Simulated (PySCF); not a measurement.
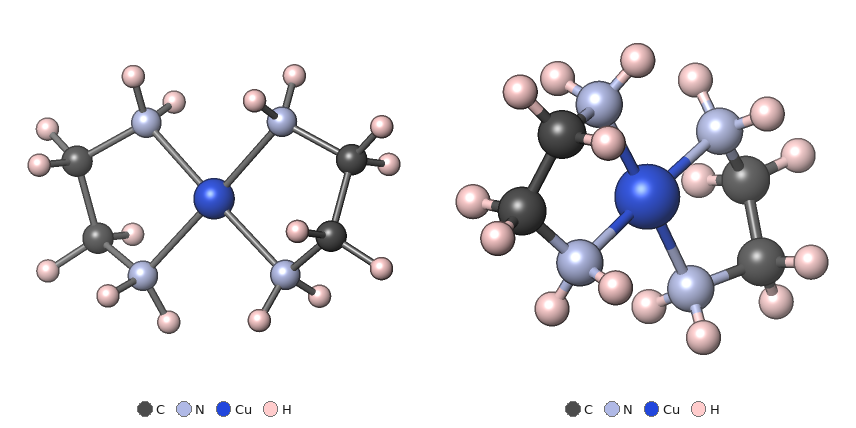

The same structure drawn twice, from different directions.

Charge +2, doublet. The geometry was computed by an optimisation with PBE0-D3(BJ)/def2-SVP. No frequency run is at hand to confirm it as a minimum. Other spin states may lie lower.

Q: Give the formula.

A: C₄H₁₆CuN₄²⁺, 25 atoms: 4 carbon, 16 hydrogen, 1 copper and 4 nitrogen.

Q: Give a SMILES string for it.

A: C1C[NH2]->[Cu+2]2(<-[NH2]1)<-[NH2]CC[NH2]->2

Q: How many bonds of each kind are drawn?

A: 8 C–H, 8 N–H, 4 C–N, 4 Cu–N, 2 C–C.

Cost: the PBE0-D3(BJ)/def2-SVP geometry optimisation behind this (25 atoms in its input) took 3.9 min of wall time on one thread (processor not recorded).
